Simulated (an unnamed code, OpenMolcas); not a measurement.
Correcting a cheap level on fluorocarbon molecules

The atomisation enthalpy at 298 K in kJ/mol of 6 fluorocarbon molecules: x at B3LYP/6-31G* (Cartesian functions), y from tabulated heats of molecules and atoms (Active Thermochemical Tables, CRC Handbook of Chemistry and Physics). Shapes, held fixed at every level: PBE0-D4/def2-TZVP. Flexible molecules stand in one conformer, not always the lowest. Computed values hold a harmonic thermal term (PBE0-D4/def2-TZVP) and the atoms' spin-orbit lowering. Programs: OpenMolcas 26.06.

| molecule | x (kJ/mol) | y (kJ/mol) |
| --- | --- | --- |
| C2H2F2 (vinylidene fluoride) | 2378 | 2361 |
| C2HF3 (trifluoroethylene) | 2391 | 2378 |
| C2H4F2 (1,2-difluoroethane) | 2901 | ? |
| C2H4F2 (1,1-difluoroethane) | 2963 | 2965 |
| C2H3F3 (1,1,2-trifluoroethane) | 2988 | 3057 |
| C2H3F3 (1,1,1-trifluoroethane) | 3081 | 3070 |

Q: Fit y = c + s·x to the known rows and predict y for C2H4F2 (1,2-difluoroethane).

A: 
1. Means of the 5 rows: x = 2760.20, y = 2766.2.
2. Σ(Δx)² = 478319, Σ(Δx·Δy) = 502211, so the slope is 502211/478319 = 1.0499.
3. Intercept: 2766.2 − (1.0499) × 2760.20 = -131.7. The largest residual of the fit is 52.
4. C2H4F2 (1,2-difluoroethane): -131.7 + 1.0499 × 2901 = 2914 kJ/mol.

The tabulated heats give 2915 kJ/mol, so the prediction is off by -1 kJ/mol, within the largest residual. Uncorrected, B3LYP/6-31G* (Cartesian functions) misses it by -14 kJ/mol, and the other rows by 22 on average. The line removes about 90 % of this miss. Left out in turn, the other rows are missed by 32 kJ/mol on average, worse than no correction. The heats of C2H3F3 come from older tables and can be uncertain by 10 kJ/mol or more. The tabulated values of C2H2F2, C2HF3, C2H3F3 (1,1,2-trifluoroethane) are in doubt (older tables, estimates, or at odds with other calculations) and kept here.

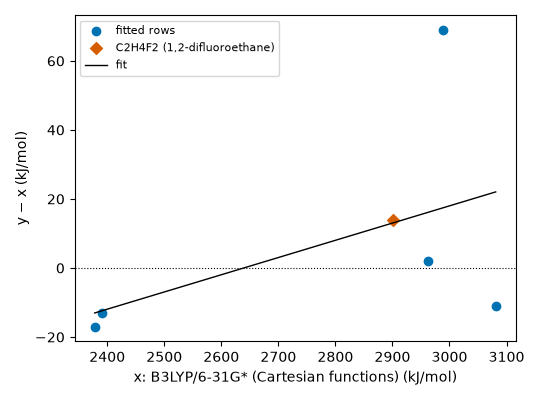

The correction y − x against x, with the fitted line and the withheld molecule.

Wall time of the runs: PBE0-D4/def2-TZVP vibrational analysis in the unnamed code (6 runs, 6 to 8 atoms), 32 to 87 s each on 2 to 4 threads. They ran on various Arm Neoverse and Intel Xeon processors (where recorded). The times give a sense of scale. Some hosts were shared, so the times are rough. One program was a development build of the unnamed code.
